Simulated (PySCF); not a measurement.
**3-methylthiophene: a tour of settings**

Aim: see how 3-methylthiophene (`Cc1ccsc1`) answers to the choice of functional, basis, grid and SCF options, and what happens with inputs that are wrong on purpose.

Programs: PySCF 2.14.0, with density-fitted response routines of our own. Each step states its level of theory. These are calculated values for one molecule in the gas phase, unless marked as measured. Atoms are numbered from 0 throughout.

## 1. The starting structure

12 atoms, charge 0, multiplicity 1; geometry from: GFN2-xTB.

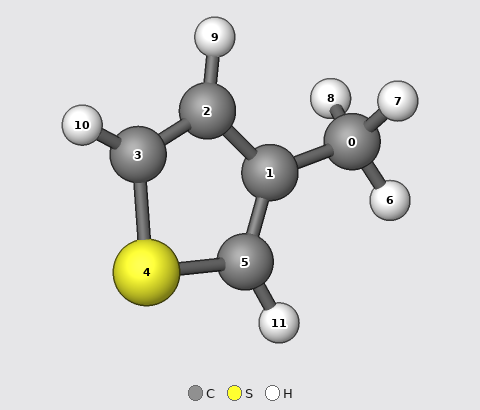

As it starts; carbon grey, sulfur yellow, hydrogen white, atoms numbered.

## 2. Spin-spin couplings: PBE0/6-311G**

The job: settings as JSON, then the geometry in Å.

```
{"job": {"kind": "j", "xc": "PBE0", "basis": "6-311G**"}, "charge": 0, "multiplicity": 1}
C     -1.714659     0.215386     0.116123
C     -0.260020    -0.109199     0.032633
C      0.749959     0.870270    -0.171083
C      1.997030     0.343805    -0.211785
S      1.983757    -1.363048    -0.001008
C      0.268450    -1.356023     0.140546
H     -2.301883    -0.685999     0.270890
H     -2.046719     0.698122    -0.802411
H     -1.899987     0.901419     0.941973
H      0.540477     1.919394    -0.282010
H      2.931726     0.848634    -0.353541
H     -0.246932    -2.283446     0.293647
```

Level: PBE0/6-311G** indirect spin-spin coupling, non-relativistic, gas phase.

Run with:

```console
> OMP_NUM_THREADS=1 python probes_run.py task.json out
```

The driver reads the jobs from task.json and runs them one after another.

The log of the run:

```text
coarse grid: 10776 points
cycle   1  E = -591.9689011295  dE =  1.011e+00  |g| = 3.902e-01  |ddm| = 3.014e+00
cycle   2  E = -591.9417669142  dE =  2.713e-02  |g| = 4.870e-01  |ddm| = 7.538e-01
cycle   3  E = -592.0031906189  dE = -6.142e-02  |g| = 1.052e-01  |ddm| = 5.780e-01
cycle   4  E = -592.0060760625  dE = -2.885e-03  |g| = 3.730e-02  |ddm| = 1.371e-01
cycle   5  E = -592.0063941749  dE = -3.181e-04  |g| = 9.069e-03  |ddm| = 3.122e-02
cycle   6  E = -592.0064139445  dE = -1.977e-05  |g| = 2.771e-03  |ddm| = 1.103e-02
cycle   7  E = -592.0064155185  dE = -1.574e-06  |g| = 4.060e-04  |ddm| = 2.152e-03
final grid: 100024 points
cycle   8  E = -592.0027291313  dE = -2.422e-05  |g| = 9.705e-03  |ddm| = 3.297e-02
cycle   9  E = -592.0027011064  dE =  2.802e-05  |g| = 1.369e-02  |ddm| = 2.083e-02
cycle  10  E = -592.0027498279  dE = -4.872e-05  |g| = 1.935e-03  |ddm| = 1.515e-02
cycle  11  E = -592.0027508294  dE = -1.002e-06  |g| = 4.071e-04  |ddm| = 1.952e-03
cycle  12  E = -592.0027508683  dE = -3.884e-08  |g| = 9.699e-05  |ddm| = 4.096e-04
cycle  13  E = -592.0027508703  dE = -2.060e-09  |g| = 2.671e-05  |ddm| = 8.383e-05
cycle  14  E = -592.0027508705  dE = -1.825e-10  |g| = 4.197e-06  |ddm| = 2.972e-05
converged SCF energy = -592.0027508705

Indirect spin-spin couplings (Hz)
  i      j    bonds     total        FC       PSO       DSO        SD
  0 C    1 C    1     44.352    44.963    -0.847     0.237         -
  0 C    2 C    2      4.235     4.422    -0.181    -0.006         -
  0 C    3 C    3      4.413     4.391     0.098    -0.075         -
  0 C    4 S    3      0.103     0.322    -0.196    -0.023         -
  0 C    5 C    2      4.704     4.892    -0.175    -0.012         -
  0 C    6 H    1    117.135   115.289     1.165     0.681         -
  0 C    7 H    1    116.910   115.024     1.210     0.677         -
  0 C    8 H    1    116.859   114.971     1.211     0.677         -
  0 C    9 H    3      2.122     2.132     0.002    -0.011         -
  0 C   11 H    3      3.182     3.242    -0.004    -0.056         -
  1 C    2 C    1     58.745    63.202    -4.749     0.292         -
  1 C    3 C    2      2.899     2.924    -0.050     0.025         -
  1 C    4 S    2     -0.925    -0.570    -0.352    -0.003         -
  1 C    5 C    1     74.191    81.200    -7.306     0.298         -
  1 C    6 H    2     -5.465    -5.309    -0.110    -0.046         -
  1 C    7 H    2     -7.049    -7.097     0.069    -0.021         -
  1 C    8 H    2     -7.093    -7.144     0.070    -0.019         -
  1 C    9 H    2      3.696     4.498    -0.567    -0.236         -
  1 C   10 H    3      9.054     9.268     0.288    -0.503         -
  1 C   11 H    2      3.366     4.546    -0.836    -0.344         -
  2 C    3 C    1     72.642    79.726    -7.343     0.259         -
  2 C    4 S    2     -1.051    -0.558    -0.487    -0.007         -
  2 C    5 C    2      5.380     5.412    -0.051     0.019         -
  2 C    6 H    3      7.622     7.705     0.329    -0.412         -
  2 C    7 H    3      2.173     2.271    -0.118     0.020         -
  2 C    8 H    3      2.164     2.261    -0.116     0.018         -
  2 C    9 H    1    149.354   147.926     0.437     0.991         -
  2 C   10 H    2      3.417     4.576    -0.722    -0.437         -
  2 C   11 H    3      8.342     8.583     0.299    -0.541         -
  3 C    4 S    1    -18.426   -12.738    -5.730     0.043         -
  3 C    5 C    2      3.030     4.110    -1.097     0.017         -
  3 C    6 H    4      0.316     0.426     0.229    -0.339         -
  3 C    7 H    4     -1.171    -1.136     0.204    -0.239         -
  3 C    8 H    4     -1.182    -1.147     0.204    -0.239         -
  3 C    9 H    2      6.624     7.918    -0.937    -0.357         -
  3 C   10 H    1    169.809   168.768     0.042     1.000         -
  3 C   11 H    3      4.767     5.133     0.204    -0.571         -
  4 S    5 C    1    -17.872   -12.572    -5.344     0.044         -
  4 S    6 H    4     -0.163    -0.106     0.016    -0.073         -
  4 S    9 H    3      1.972     2.022     0.103    -0.153         -
  4 S   10 H    2      9.993    11.099    -1.020    -0.087         -
  4 S   11 H    2     10.292    11.304    -0.931    -0.081         -
  5 C    6 H    3      5.496     5.650    -0.318     0.164         -
  5 C    7 H    3      5.170     5.247     0.211    -0.288         -
  5 C    8 H    3      5.079     5.156     0.207    -0.285         -
  5 C    9 H    3      8.432     8.579     0.376    -0.524         -
  5 C   10 H    3      3.818     4.176     0.210    -0.568         -
  5 C   11 H    1    168.630   167.510     0.054     1.066         -
  6 H    7 H    2    -12.826   -12.655     2.451    -2.622         -
  6 H    8 H    2    -12.869   -12.699     2.449    -2.619         -
  6 H    9 H    4     -0.357    -0.123     1.408    -1.641         -
  6 H   10 H    5      0.205     0.498     1.146    -1.438         -
  7 H    8 H    2    -15.496   -15.363     2.422    -2.555         -
  7 H    9 H    4     -0.549    -0.637    -0.347     0.436         -
  7 H   10 H    5      0.299     0.486     0.882    -1.069         -
  7 H   11 H    4     -1.956    -1.788     0.971    -1.140         -
  8 H    9 H    4     -0.556    -0.642    -0.335     0.420         -
  8 H   10 H    5      0.302     0.490     0.884    -1.071         -
  8 H   11 H    4     -1.971    -1.804     0.966    -1.133         -
  9 H   10 H    3      4.531     4.777     0.609    -0.855         -
  9 H   11 H    4      0.393     0.810     1.726    -2.143         -
 10 H   11 H    4      1.681     2.318     1.688    -2.325         -
```

Wall time 16 s (1 thread of Arm Neoverse V1, shared host); peak memory 0.71 GiB.

The basis is not made for couplings: without tight functions at the nuclei these values are rough.

A choice of the couplings up to four bonds, sorted by the number of bonds, with means over like pairs; isotopes 13C, 1H, 33S:

```
   pair  bonds  J (Hz)  Fermi contact (Hz)  dihedral (°)
 C3–H10      1   169.8               168.8             –
 C5–H11      1   168.6               167.5             –
  C2–H9      1   149.4               147.9             –
  C0–H6      1   117.0               115.1             –
  C1–C5      1    74.2                81.2             –
  C2–C3      1    72.6                79.7             –
  C1–C2      1    58.7                63.2             –
  C0–C1      1    44.4                45.0             –
  C3–S4      1   -18.4               -12.7             –
  H6–H7      2   -13.7               -13.6             –
 S4–H11      2    10.3                11.3             –
 S4–H10      2    10.0                11.1             –
  C3–H9      2     6.6                 7.9             –
  C1–H6      2    -6.5                -6.5             –
  C2–C5      2     5.4                 5.4             –
  C0–C5      2     4.7                 4.9             –
  C0–C2      2     4.2                 4.4             –
  C1–H9      2     3.7                 4.5             –
 C1–H10      3     9.1                 9.3           180
  C5–H9      3     8.4                 8.6           180
 C2–H11      3     8.3                 8.6          -180
  C5–H6      3     5.2                 5.4             –
 C3–H11      3     4.8                 5.1           180
 H9–H10      3     4.5                 4.8             0
  C0–C3      3     4.4                 4.4           180
  C2–H6      3     4.0                 4.1             –
 C5–H10      3     3.8                 4.2          -180
H10–H11      4     1.7                 2.3             –
 H7–H11      4    -1.3                -1.2             –
```

The spin-dipole term was not solved, so all couplings lack that part.

The response was solved for the nuclei of C, H alone, so couplings that need other nuclei can be missing.

Quadrupole couplings from the field gradients of the same density:

```
atom  isotope  eQq/h (MHz)     η
  S4      33S        -28.3  0.56
```

## 3. J couplings: PBE0/MINI

The job, as its differences from that of step 2:

```diff
@@ -1,2 +1,2 @@
-{"job": {"kind": "j", "xc": "PBE0", "basis": "6-311G**"}, "charge": 0, "multiplicity": 1}
+{"job": {"kind": "j", "xc": "PBE0", "basis": "MINI"}, "charge": 0, "multiplicity": 1}
 C     -1.714659     0.215386     0.116123
```

Level: PBE0/MINI indirect spin-spin coupling, non-relativistic, gas phase.

The log of the run:

```text
coarse grid: 10776 points
cycle   1  E = -588.3385368218  dE =  1.045e+00  |g| = 1.758e-01  |ddm| = 5.679e+00
cycle   2  E = -588.3350525833  dE =  3.484e-03  |g| = 2.049e-01  |ddm| = 6.995e-01
cycle   3  E = -588.3504862003  dE = -1.543e-02  |g| = 3.698e-02  |ddm| = 4.243e-01
cycle   4  E = -588.3508875938  dE = -4.014e-04  |g| = 1.394e-02  |ddm| = 7.448e-02
cycle   5  E = -588.3509519468  dE = -6.435e-05  |g| = 2.141e-03  |ddm| = 2.593e-02
cycle   6  E = -588.3509535951  dE = -1.648e-06  |g| = 6.760e-04  |ddm| = 5.071e-03
final grid: 100024 points
cycle   7  E = -588.3547115687  dE = -7.937e-06  |g| = 4.177e-03  |ddm| = 1.963e-02
cycle   8  E = -588.3547089465  dE =  2.622e-06  |g| = 4.840e-03  |ddm| = 1.775e-02
cycle   9  E = -588.3547182061  dE = -9.260e-06  |g| = 7.473e-04  |ddm| = 1.041e-02
cycle  10  E = -588.3547183995  dE = -1.935e-07  |g| = 1.219e-04  |ddm| = 1.388e-03
cycle  11  E = -588.3547184052  dE = -5.614e-09  |g| = 2.679e-05  |ddm| = 2.730e-04
cycle  12  E = -588.3547184054  dE = -2.026e-10  |g| = 1.371e-05  |ddm| = 6.698e-05
converged SCF energy = -588.3547184054

Indirect spin-spin couplings (Hz)
  i      j    bonds     total        FC       PSO       DSO        SD
  0 C    1 C    1     29.624    30.624    -1.252     0.251         -
  0 C    2 C    2      0.918     1.086    -0.165    -0.003         -
  0 C    3 C    3      2.409     2.487    -0.005    -0.073         -
  0 C    4 S    3     -0.450    -0.199    -0.230    -0.021         -
  0 C    5 C    2      0.338     0.570    -0.222    -0.010         -
  0 C    6 H    1     73.066    72.060     0.157     0.848         -
  0 C    7 H    1     72.480    71.474     0.159     0.847         -
  0 C    8 H    1     72.441    71.435     0.159     0.848         -
  0 C    9 H    3      0.921     0.976    -0.050    -0.005         -
  0 C   10 H    4     -0.352    -0.039     0.023    -0.337         -
  0 C   11 H    3      1.525     1.657    -0.088    -0.044         -
  1 C    2 C    1     34.562    39.206    -4.954     0.310         -
  1 C    3 C    2     -1.894    -1.871    -0.053     0.030         -
  1 C    4 S    2     -0.759    -0.501    -0.258    -0.000         -
  1 C    5 C    1     41.104    48.320    -7.532     0.316         -
  1 C    6 H    2     -4.026    -3.926    -0.107     0.007         -
  1 C    7 H    2     -5.399    -5.515     0.087     0.030         -
  1 C    8 H    2     -5.428    -5.547     0.088     0.031         -
  1 C    9 H    2     -1.521    -0.562    -0.788    -0.171         -
  1 C   10 H    3      4.595     5.162    -0.101    -0.467         -
  1 C   11 H    2     -2.717    -1.223    -1.220    -0.275         -
  2 C    3 C    1     39.335    46.640    -7.584     0.279         -
  2 C    4 S    2     -0.859    -0.351    -0.504    -0.004         -
  2 C    5 C    2     -1.141    -1.070    -0.095     0.024         -
  2 C    6 H    3      3.768     4.124     0.027    -0.383         -
  2 C    7 H    3      1.299     1.361    -0.093     0.031         -
  2 C    8 H    3      1.300     1.363    -0.093     0.030         -
  2 C    9 H    1     95.623    94.265     0.136     1.222         -
  2 C   10 H    2     -2.534    -0.942    -1.227    -0.365         -
  2 C   11 H    3      4.137     4.768    -0.125    -0.506         -
  3 C    4 S    1    -24.121   -18.086    -6.086     0.050         -
  3 C    5 C    2      4.063     4.741    -0.700     0.022         -
  3 C    6 H    4     -0.313     0.051    -0.040    -0.324         -
  3 C    7 H    4     -1.215    -0.959    -0.028    -0.228         -
  3 C    8 H    4     -1.225    -0.968    -0.028    -0.228         -
  3 C    9 H    2     -2.015    -0.320    -1.401    -0.294         -
  3 C   10 H    1    101.456   100.726    -0.495     1.225         -
  3 C   11 H    3      1.358     2.075    -0.182    -0.535         -
  4 S    5 C    1    -23.516   -17.722    -5.846     0.052         -
  4 S    9 H    3     -0.046     0.230    -0.137    -0.139         -
  4 S   10 H    2      2.094     3.294    -1.133    -0.068         -
  4 S   11 H    2      2.224     3.360    -1.073    -0.062         -
  5 C    6 H    3      1.944     2.035    -0.254     0.163         -
  5 C    7 H    3      3.817     4.169    -0.084    -0.268         -
  5 C    8 H    3      3.793     4.143    -0.085    -0.265         -
  5 C    9 H    3      4.028     4.623    -0.107    -0.488         -
  5 C   10 H    3      0.843     1.545    -0.171    -0.531         -
  5 C   11 H    1    100.971   100.211    -0.527     1.287         -
  6 H    7 H    2     -9.323    -7.883     0.686    -2.126         -
  6 H    8 H    2     -9.335    -7.897     0.685    -2.123         -
  6 H    9 H    4     -1.398    -0.196     0.325    -1.527         -
  6 H   10 H    5     -0.852     0.291     0.224    -1.366         -
  6 H   11 H    4      0.598    -0.324    -0.332     1.253         -
  7 H    8 H    2    -10.362    -8.993     0.688    -2.057         -
  7 H   10 H    5     -0.617     0.233     0.163    -1.013         -
  7 H   11 H    4     -1.783    -0.911     0.175    -1.047         -
  8 H   10 H    5     -0.618     0.235     0.163    -1.015         -
  8 H   11 H    4     -1.785    -0.918     0.174    -1.040         -
  9 H   10 H    3      1.947     2.837    -0.190    -0.700         -
  9 H   11 H    4     -1.508     0.230     0.276    -2.014         -
 10 H   11 H    4     -1.148     0.818     0.233    -2.199         -
```

Wall time 3.1 s (1 thread of Arm Neoverse V1, shared host); peak memory 0.44 GiB.

The basis is not made for couplings: without tight functions at the nuclei these values are rough.

In short: J(C3,H10) 101.5 Hz, J(C5,H11) 101.0 Hz, J(C2,H9) 95.6 Hz (means over like pairs).

(Part 1 of 2 ends here.)
